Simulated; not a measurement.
**CH$_{6}$OSi: molecular dynamics (part 1 of 4)**

CH$_{6}$OSi, computed with RKS PBE0-D4/def2-TZVP.

It belongs to a series of runs on one base structure; here: dynamics from the start. Figures and captions count atoms from 1; the log counts them from 0 in places.

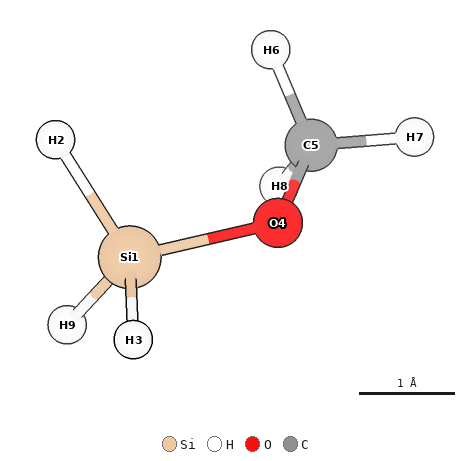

**Figure 1.** The structure as given in the input (ball-and-stick view, seen at a tilt; atoms are numbered from 1 in the order of the input). Bond lengths as drawn: C–H 1.09 to 1.10 Å, C–O 1.41 Å, H–Si 1.48 to 1.49 Å and O–Si 1.64 Å.

**Key numbers**

| quantity | value |
| --- | --- |
| outcome | finished |
| mean temperature over the second half | 1126 K |
| trajectory | 150 steps, 75 fs |
| ensemble | nvt_nose_hoover |
| temperature in the input | 700.0 K |
| time step | 0.5 fs |
| potential energy (last step) | −11053.3340 eV |
| mean-field energy (last step) | −11053.2263 eV |
| largest force (length of the vector) (last step) | 5.722 eV/Å |
| hardware | 4 threads of Arm Neoverse V1, 24 GiB of memory available, shared host |
| wall time | 2.8 min (CPU time 11 min) |
| peak memory | 0.23 GiB |

**Notes**

So short a trajectory is not equilibrated. The mean temperature stays far from the 700 K of the thermostat over the second half: the run isn't equilibrated.

**Input file**
```yaml
crystal:
  periodic: [false, false, false]
  atoms:
    - { symbol: Si, position_ang: [-0.015677, -0.022406, -0.113904] }
    - { symbol: H, position_ang: [-0.465108, -0.243172, 1.289965] }
    - { symbol: H, position_ang: [1.443734, 0.223349, -0.153072] }
    - { symbol: O, position_ang: [-0.73037, 1.310224, -0.754578] }
    - { symbol: C, position_ang: [-2.128083, 1.431272, -0.875643] }
    - { symbol: H, position_ang: [-2.621931, 1.38498, 0.102299] }
    - { symbol: H, position_ang: [-2.350492, 2.398447, -1.328777] }
    - { symbol: H, position_ang: [-2.546146, 0.6447, -1.515064] }
    - { symbol: H, position_ang: [-0.357626, -1.240493, -0.901826] }
basis:
  gaussian: { orbitals: def2-TZVP }
hamiltonian:
  xc: pbe0
  dispersion: d4
md:
  timestep: 0.5
  n_steps: 150
  ensemble: nvt_nose_hoover
  temperature: 700.0
  initial_velocities: maxwell_boltzmann
  seed: 304970
  nose_hoover: { tau: 20.0, chain_length: 1 }
```

Command:
```bash
dft run input.yaml --threads 4 --pin off --max-ram 5120MiB --backend cpu --events-out ev --progress --plain --runs-dir out
```

**The program's output**
```
Engine: dft, aarch64-unknown-linux-gnu
Functional definition: PBE0
  parameter a = 0.25
  parameter kappa = 0.804
  parameter beta = 0.06672455060314922
  exchange = (1 - a)*pbe_x(kappa = kappa, mu = beta*pi^2/3) + a*exact_x
  correlation = pbe_c(beta = beta)
863 factors; their error is unknown
mean field evaluation 1: about -11050.0866 eV, gradient 4.8e1 eV
mean field evaluation 2: about -11044.1897 eV, gradient 7.4e1 eV
mean field evaluation 4: about -11054.4882 eV, gradient 3.2e0 eV
mean field evaluation 8: about -11054.5091 eV, gradient 1.6e-2 eV
mean field evaluation 16: about -11054.5413 eV, gradient 3.5e-5 eV
mean field -11054.54125257 eV, -406.2468979947 hartree, gradient 3.5e-5 eV, S^2 0.000000; 0 other end points of the search recorded, 0 dependent functions left out
the calculation of the forces begins
reference -11054.54128329 eV, -406.2468991235 hartree; 17, 17 occupied and 118, 118 virtual orbitals, 863 factors
md step     0: t =     0.00 fs  T =   700.0 K  F+E_penalty+E_count = -11054.65004471 eV  E_kin = 0.633374 eV  conserved = -11054.01667072 eV  (25 SCF iters)
these checks for a lower state are left out or cut short: starts, cluster_reference, orbital_swaps, neighbouring_geometries, increment
863 factors; their error is unknown
mean field -11054.52941595 eV, -406.2464630070 hartree, gradient 1.5e-5 eV, S^2 0.000000; 0 other end points of the search recorded, 0 dependent functions left out
the calculation of the forces begins
reference -11054.52944673 eV, -406.2464641382 hartree; 17, 17 occupied and 118, 118 virtual orbitals, 863 factors
md step     1: t =     0.50 fs  T =   687.2 K  F+E_penalty+E_count = -11054.63833739 eV  E_kin = 0.621750 eV  conserved = -11054.01658956 eV  (29 SCF iters, 3 dispersion substeps)
[... from here on the SCF iterations and repeated set-up lines of each step are left out, up to the last step ...]
md step     2: t =     1.00 fs  T =   650.9 K  F+E_penalty+E_count = -11054.60519926 eV  E_kin = 0.588931 eV  conserved = -11054.01628904 eV  (29 SCF iters, 3 dispersion substeps)
md step     3: t =     1.50 fs  T =   596.5 K  F+E_penalty+E_count = -11054.55551784 eV  E_kin = 0.539760 eV  conserved = -11054.01584634 eV  (29 SCF iters, 3 dispersion substeps)
md step     4: t =     2.00 fs  T =   531.8 K  F+E_penalty+E_count = -11054.49637235 eV  E_kin = 0.481227 eV  conserved = -11054.01539029 eV  (29 SCF iters, 3 dispersion substeps)
md step     5: t =     2.50 fs  T =   464.7 K  F+E_penalty+E_count = -11054.43502746 eV  E_kin = 0.420495 eV  conserved = -11054.01504993 eV  (29 SCF iters, 3 dispersion substeps)
md step     6: t =     3.00 fs  T =   401.2 K  F+E_penalty+E_count = -11054.37695825 eV  E_kin = 0.362988 eV  conserved = -11054.01488841 eV  (29 SCF iters, 3 dispersion substeps)
md step     7: t =     3.50 fs  T =   344.2 K  F+E_penalty+E_count = -11054.32486880 eV  E_kin = 0.311435 eV  conserved = -11054.01487480 eV  (29 SCF iters, 3 dispersion substeps)
md step     8: t =     4.00 fs  T =   294.3 K  F+E_penalty+E_count = -11054.27912076 eV  E_kin = 0.266275 eV  conserved = -11054.01491656 eV  (29 SCF iters, 3 dispersion substeps)
md step     9: t =     4.50 fs  T =   250.8 K  F+E_penalty+E_count = -11054.23910527 eV  E_kin = 0.226968 eV  conserved = -11054.01492467 eV  (29 SCF iters, 3 dispersion substeps)
md step    10: t =     5.00 fs  T =   213.6 K  F+E_penalty+E_count = -11054.20460863 eV  E_kin = 0.193314 eV  conserved = -11054.01486039 eV  (29 SCF iters, 3 dispersion substeps)
md step    11: t =     5.50 fs  T =   183.6 K  F+E_penalty+E_count = -11054.17646130 eV  E_kin = 0.166108 eV  conserved = -11054.01474034 eV  (30 SCF iters, 3 dispersion substeps)
md step    12: t =     6.00 fs  T =   162.5 K  F+E_penalty+E_count = -11054.15635611 eV  E_kin = 0.146990 eV  conserved = -11054.01461278 eV  (30 SCF iters, 3 dispersion substeps)
md step    13: t =     6.50 fs  T =   152.3 K  F+E_penalty+E_count = -11054.14615858 eV  E_kin = 0.137795 eV  conserved = -11054.01452936 eV  (30 SCF iters, 3 dispersion substeps)
md step    14: t =     7.00 fs  T =   154.5 K  F+E_penalty+E_count = -11054.14712683 eV  E_kin = 0.139799 eV  conserved = -11054.01452662 eV  (30 SCF iters, 3 dispersion substeps)
md step    15: t =     7.50 fs  T =   169.3 K  F+E_penalty+E_count = -11054.15933440 eV  E_kin = 0.153148 eV  conserved = -11054.01461817 eV  (30 SCF iters, 3 dispersion substeps)
md step    16: t =     8.00 fs  T =   195.2 K  F+E_penalty+E_count = -11054.18142821 eV  E_kin = 0.176610 eV  conserved = -11054.01479469 eV  (30 SCF iters, 3 dispersion substeps)
md step    17: t =     8.50 fs  T =   229.5 K  F+E_penalty+E_count = -11054.21073864 eV  E_kin = 0.207661 eV  conserved = -11054.01502750 eV  (26 SCF iters, 3 dispersion substeps)
md step    18: t =     9.00 fs  T =   268.4 K  F+E_penalty+E_count = -11054.24369487 eV  E_kin = 0.242873 eV  conserved = -11054.01527425 eV  (29 SCF iters, 3 dispersion substeps)
md step    19: t =     9.50 fs  T =   307.8 K  F+E_penalty+E_count = -11054.27645670 eV  E_kin = 0.278516 eV  conserved = -11054.01548845 eV  (29 SCF iters, 3 dispersion substeps)
md step    20: t =    10.00 fs  T =   344.0 K  F+E_penalty+E_count = -11054.30562947 eV  E_kin = 0.311256 eV  conserved = -11054.01562864 eV  (29 SCF iters, 3 dispersion substeps)
md step    21: t =    10.50 fs  T =   374.4 K  F+E_penalty+E_count = -11054.32891213 eV  E_kin = 0.338792 eV  conserved = -11054.01566786 eV  (29 SCF iters, 3 dispersion substeps)
md step    22: t =    11.00 fs  T =   398.2 K  F+E_penalty+E_count = -11054.34553844 eV  E_kin = 0.360308 eV  conserved = -11054.01559815 eV  (29 SCF iters, 3 dispersion substeps)
md step    23: t =    11.50 fs  T =   416.3 K  F+E_penalty+E_count = -11054.35642620 eV  E_kin = 0.376641 eV  conserved = -11054.01543243 eV  (29 SCF iters, 3 dispersion substeps)
md step    24: t =    12.00 fs  T =   431.1 K  F+E_penalty+E_count = -11054.36398386 eV  E_kin = 0.390110 eV  conserved = -11054.01520872 eV  (29 SCF iters, 3 dispersion substeps)
md step    25: t =    12.50 fs  T =   446.4 K  F+E_penalty+E_count = -11054.37149712 eV  E_kin = 0.403915 eV  conserved = -11054.01499645 eV  (29 SCF iters, 3 dispersion substeps)
md step    26: t =    13.00 fs  T =   465.3 K  F+E_penalty+E_count = -11054.38201062 eV  E_kin = 0.421039 eV  conserved = -11054.01489014 eV  (28 SCF iters, 3 dispersion substeps)
md step    27: t =    13.50 fs  T =   489.4 K  F+E_penalty+E_count = -11054.39684396 eV  E_kin = 0.442783 eV  conserved = -11054.01496921 eV  (29 SCF iters, 3 dispersion substeps)
md step    28: t =    14.00 fs  T =   516.8 K  F+E_penalty+E_count = -11054.41437173 eV  E_kin = 0.467582 eV  conserved = -11054.01523601 eV  (29 SCF iters, 3 dispersion substeps)
md step    29: t =    14.50 fs  T =   542.6 K  F+E_penalty+E_count = -11054.42997356 eV  E_kin = 0.490924 eV  conserved = -11054.01558963 eV  (29 SCF iters, 3 dispersion substeps)
md step    30: t =    15.00 fs  T =   560.1 K  F+E_penalty+E_count = -11054.43754684 eV  E_kin = 0.506781 eV  conserved = -11054.01587137 eV  (29 SCF iters, 3 dispersion substeps)
md step    31: t =    15.50 fs  T =   563.6 K  F+E_penalty+E_count = -11054.43192635 eV  E_kin = 0.509936 eV  conserved = -11054.01595227 eV  (28 SCF iters, 3 dispersion substeps)
md step    32: t =    16.00 fs  T =   550.4 K  F+E_penalty+E_count = -11054.41093510 eV  E_kin = 0.498011 eV  conserved = -11054.01579228 eV  (29 SCF iters, 3 dispersion substeps)
md step    33: t =    16.50 fs  T =   522.0 K  F+E_penalty+E_count = -11054.37614965 eV  E_kin = 0.472284 eV  conserved = -11054.01543812 eV  (28 SCF iters, 3 dispersion substeps)
md step    34: t =    17.00 fs  T =   483.2 K  F+E_penalty+E_count = -11054.33232339 eV  E_kin = 0.437215 eV  conserved = -11054.01498451 eV  (28 SCF iters, 3 dispersion substeps)
md step    35: t =    17.50 fs  T =   441.1 K  F+E_penalty+E_count = -11054.28600398 eV  E_kin = 0.399146 eV  conserved = -11054.01453222 eV  (29 SCF iters, 3 dispersion substeps)
md step    36: t =    18.00 fs  T =   403.1 K  F+E_penalty+E_count = -11054.24396801 eV  E_kin = 0.364777 eV  conserved = -11054.01416366 eV  (26 SCF iters, 3 dispersion substeps)
md step    37: t =    18.50 fs  T =   375.6 K  F+E_penalty+E_count = -11054.21187757 eV  E_kin = 0.339834 eV  conserved = -11054.01393432 eV  (30 SCF iters, 3 dispersion substeps)
md step    38: t =    19.00 fs  T =   362.6 K  F+E_penalty+E_count = -11054.19333005 eV  E_kin = 0.328099 eV  conserved = -11054.01387209 eV  (29 SCF iters, 3 dispersion substeps)
md step    39: t =    19.50 fs  T =   365.7 K  F+E_penalty+E_count = -11054.18934204 eV  E_kin = 0.330862 eV  conserved = -11054.01397831 eV  (29 SCF iters, 3 dispersion substeps)
md step    40: t =    20.00 fs  T =   383.3 K  F+E_penalty+E_count = -11054.19826699 eV  E_kin = 0.346790 eV  conserved = -11054.01422847 eV  (29 SCF iters, 3 dispersion substeps)
md step    41: t =    20.50 fs  T =   411.4 K  F+E_penalty+E_count = -11054.21614530 eV  E_kin = 0.372223 eV  conserved = -11054.01457199 eV  (29 SCF iters, 3 dispersion substeps)
md step    42: t =    21.00 fs  T =   444.2 K  F+E_penalty+E_count = -11054.23748997 eV  E_kin = 0.401909 eV  conserved = -11054.01493338 eV  (29 SCF iters, 3 dispersion substeps)
md step    43: t =    21.50 fs  T =   475.4 K  F+E_penalty+E_count = -11054.25648377 eV  E_kin = 0.430161 eV  conserved = -11054.01521905 eV  (29 SCF iters, 3 dispersion substeps)
md step    44: t =    22.00 fs  T =   499.9 K  F+E_penalty+E_count = -11054.26845723 eV  E_kin = 0.452313 eV  conserved = -11054.01534002 eV  (30 SCF iters, 3 dispersion substeps)
md step    45: t =    22.50 fs  T =   515.1 K  F+E_penalty+E_count = -11054.27127695 eV  E_kin = 0.466103 eV  conserved = -11054.01525409 eV  (28 SCF iters, 3 dispersion substeps)
md step    46: t =    23.00 fs  T =   522.0 K  F+E_penalty+E_count = -11054.26598628 eV  E_kin = 0.472333 eV  conserved = -11054.01501201 eV  (28 SCF iters, 3 dispersion substeps)
md step    47: t =    23.50 fs  T =   524.0 K  F+E_penalty+E_count = -11054.25602026 eV  E_kin = 0.474142 eV  conserved = -11054.01476187 eV  (28 SCF iters, 3 dispersion substeps)
md step    48: t =    24.00 fs  T =   524.8 K  F+E_penalty+E_count = -11054.24496751 eV  E_kin = 0.474886 eV  conserved = -11054.01467123 eV  (28 SCF iters, 3 dispersion substeps)
md step    49: t =    24.50 fs  T =   525.8 K  F+E_penalty+E_count = -11054.23405176 eV  E_kin = 0.475716 eV  conserved = -11054.01479924 eV  (28 SCF iters, 3 dispersion substeps)
md step    50: t =    25.00 fs  T =   524.6 K  F+E_penalty+E_count = -11054.22119575 eV  E_kin = 0.474647 eV  conserved = -11054.01503155 eV  (28 SCF iters, 3 dispersion substeps)
md step    51: t =    25.50 fs  T =   517.3 K  F+E_penalty+E_count = -11054.20262834 eV  E_kin = 0.468026 eV  conserved = -11054.01515499 eV  (28 SCF iters, 3 dispersion substeps)
md step    52: t =    26.00 fs  T =   501.2 K  F+E_penalty+E_count = -11054.17600891 eV  E_kin = 0.453500 eV  conserved = -11054.01501275 eV  (28 SCF iters, 3 dispersion substeps)
md step    53: t =    26.50 fs  T =   477.9 K  F+E_penalty+E_count = -11054.14284422 eV  E_kin = 0.432387 eV  conserved = -11054.01460826 eV  (28 SCF iters, 3 dispersion substeps)
md step    54: t =    27.00 fs  T =   453.0 K  F+E_penalty+E_count = -11054.10860711 eV  E_kin = 0.409906 eV  conserved = -11054.01409292 eV  (28 SCF iters, 3 dispersion substeps)
md step    55: t =    27.50 fs  T =   434.6 K  F+E_penalty+E_count = -11054.08062189 eV  E_kin = 0.393240 eV  conserved = -11054.01366868 eV  (26 SCF iters, 3 dispersion substeps)
md step    56: t =    28.00 fs  T =   429.6 K  F+E_penalty+E_count = -11054.06507092 eV  E_kin = 0.388667 eV  conserved = -11054.01348104 eV  (30 SCF iters, 3 dispersion substeps)
md step    57: t =    28.50 fs  T =   441.3 K  F+E_penalty+E_count = -11054.06470294 eV  E_kin = 0.399279 eV  conserved = -11054.01356329 eV  (29 SCF iters, 3 dispersion substeps)
md step    58: t =    29.00 fs  T =   468.8 K  F+E_penalty+E_count = -11054.07813930 eV  E_kin = 0.424179 eV  conserved = -11054.01384853 eV  (29 SCF iters, 3 dispersion substeps)
md step    59: t =    29.50 fs  T =   507.4 K  F+E_penalty+E_count = -11054.10068486 eV  E_kin = 0.459129 eV  conserved = -11054.01422693 eV  (29 SCF iters, 3 dispersion substeps)
md step    60: t =    30.00 fs  T =   550.3 K  F+E_penalty+E_count = -11054.12587971 eV  E_kin = 0.497965 eV  conserved = -11054.01460105 eV  (29 SCF iters, 3 dispersion substeps)
md step    61: t =    30.50 fs  T =   590.2 K  F+E_penalty+E_count = -11054.14698658 eV  E_kin = 0.534011 eV  conserved = -11054.01491097 eV  (30 SCF iters, 3 dispersion substeps)
md step    62: t =    31.00 fs  T =   620.1 K  F+E_penalty+E_count = -11054.15800650 eV  E_kin = 0.561105 eV  conserved = -11054.01512919 eV  (30 SCF iters, 3 dispersion substeps)
md step    63: t =    31.50 fs  T =   634.6 K  F+E_penalty+E_count = -11054.15426295 eV  E_kin = 0.574229 eV  conserved = -11054.01523669 eV  (30 SCF iters, 3 dispersion substeps)
md step    64: t =    32.00 fs  T =   630.0 K  F+E_penalty+E_count = -11054.13285386 eV  E_kin = 0.570034 eV  conserved = -11054.01520253 eV  (29 SCF iters, 3 dispersion substeps)
md step    65: t =    32.50 fs  T =   605.1 K  F+E_penalty+E_count = -11054.09325591 eV  E_kin = 0.547511 eV  conserved = -11054.01497959 eV  (29 SCF iters, 3 dispersion substeps)
md step    66: t =    33.00 fs  T =   562.4 K  F+E_penalty+E_count = -11054.03812229 eV  E_kin = 0.508851 eV  conserved = -11054.01452823 eV  (30 SCF iters, 3 dispersion substeps)
md step    67: t =    33.50 fs  T =   508.5 K  F+E_penalty+E_count = -11053.97388377 eV  E_kin = 0.460087 eV  conserved = -11054.01387046 eV  (29 SCF iters, 3 dispersion substeps)
md step    68: t =    34.00 fs  T =   454.0 K  F+E_penalty+E_count = -11053.91035250 eV  E_kin = 0.410753 eV  conserved = -11054.01313934 eV  (29 SCF iters, 3 dispersion substeps)
md step    69: t =    34.50 fs  T =   411.0 K  F+E_penalty+E_count = -11053.85862901 eV  E_kin = 0.371878 eV  conserved = -11054.01256296 eV  (29 SCF iters, 3 dispersion substeps)
md step    70: t =    35.00 fs  T =   389.7 K  F+E_penalty+E_count = -11053.82759946 eV  E_kin = 0.352606 eV  conserved = -11054.01234924 eV  (31 SCF iters, 3 dispersion substeps)
md step    71: t =    35.50 fs  T =   394.6 K  F+E_penalty+E_count = -11053.82071718 eV  E_kin = 0.357029 eV  conserved = -11054.01254444 eV  (31 SCF iters, 3 dispersion substeps)
md step    72: t =    36.00 fs  T =   423.5 K  F+E_penalty+E_count = -11053.83512687 eV  E_kin = 0.383178 eV  conserved = -11054.01299894 eV  (30 SCF iters, 3 dispersion substeps)
md step    73: t =    36.50 fs  T =   469.5 K  F+E_penalty+E_count = -11053.86369186 eV  E_kin = 0.424769 eV  conserved = -11054.01347987 eV  (26 SCF iters, 3 dispersion substeps)
md step    74: t =    37.00 fs  T =   524.3 K  F+E_penalty+E_count = -11053.89840483 eV  E_kin = 0.474358 eV  conserved = -11054.01381912 eV  (30 SCF iters, 3 dispersion substeps)
md step    75: t =    37.50 fs  T =   581.2 K  F+E_penalty+E_count = -11053.93304326 eV  E_kin = 0.525922 eV  conserved = -11054.01397636 eV  (29 SCF iters, 3 dispersion substeps)
md step    76: t =    38.00 fs  T =   636.4 K  F+E_penalty+E_count = -11053.96402139 eV  E_kin = 0.575803 eV  conserved = -11054.01400670 eV  (30 SCF iters, 3 dispersion substeps)
md step    77: t =    38.50 fs  T =   687.7 K  F+E_penalty+E_count = -11053.98977378 eV  E_kin = 0.622226 eV  conserved = -11054.01399286 eV  (29 SCF iters, 3 dispersion substeps)
md step    78: t =    39.00 fs  T =   734.1 K  F+E_penalty+E_count = -11054.00960602 eV  E_kin = 0.664255 eV  conserved = -11054.01399452 eV  (30 SCF iters, 3 dispersion substeps)
md step    79: t =    39.50 fs  T =   774.7 K  F+E_penalty+E_count = -11054.02279278 eV  E_kin = 0.700928 eV  conserved = -11054.01402481 eV  (30 SCF iters, 3 dispersion substeps)
md step    80: t =    40.00 fs  T =   807.9 K  F+E_penalty+E_count = -11054.02832241 eV  E_kin = 0.731008 eV  conserved = -11054.01404911 eV  (29 SCF iters, 3 dispersion substeps)
md step    81: t =    40.50 fs  T =   832.7 K  F+E_penalty+E_count = -11054.02535668 eV  E_kin = 0.753426 eV  conserved = -11054.01399974 eV  (30 SCF iters, 3 dispersion substeps)
md step    82: t =    41.00 fs  T =   849.1 K  F+E_penalty+E_count = -11054.01419310 eV  E_kin = 0.768243 eV  conserved = -11054.01381241 eV  (30 SCF iters, 3 dispersion substeps)
md step    83: t =    41.50 fs  T =   859.4 K  F+E_penalty+E_count = -11053.99718055 eV  E_kin = 0.777559 eV  conserved = -11054.01348172 eV  (30 SCF iters, 3 dispersion substeps)
```
